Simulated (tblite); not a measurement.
```xyz
9
charge -1, multiplicity 1
O     2.9379    1.0526    0.1081
C     2.4225   -0.0312   -0.1359
O     2.8666   -1.1296   -0.4463
C     0.8640   -0.0087   -0.0258
C    -0.3385    0.0050    0.0719
C    -1.7775    0.0239    0.1780
F    -2.2296    0.4892    1.3695
F    -2.3782    0.8020   -0.7569
F    -2.3537   -1.1974    0.0395
```

Work out the structure from the coordinates.

The species is C4F3O2(-). Its SMILES string is `O=C([O-])C#CC(F)(F)F`. It has no ring. Among its groups: alkyne, C–F bond. Coordination: 1 C trigonal planar; 2 C linear; 1 C tetrahedral.

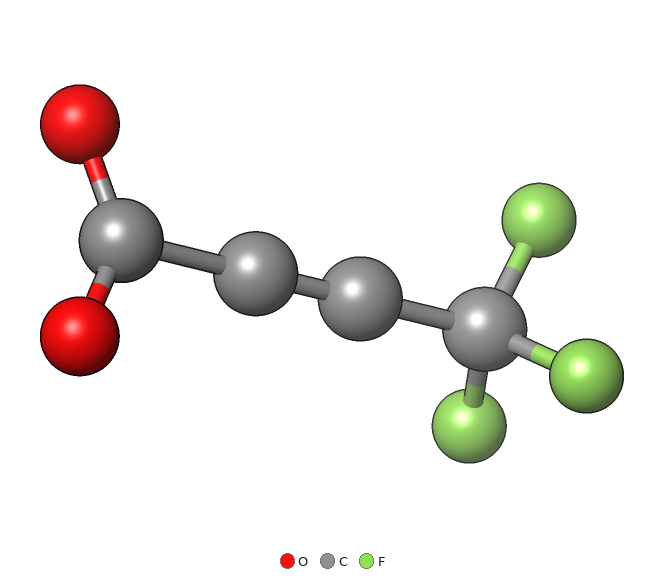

Source: calculation with tblite.

Cost: the GFN2-xTB harmonic vibrations run behind this (9 atoms in its input) took 0.2 s (wall time) on one thread of Arm Neoverse V1, with a peak memory of 0.17 GiB. The host was shared with other jobs.
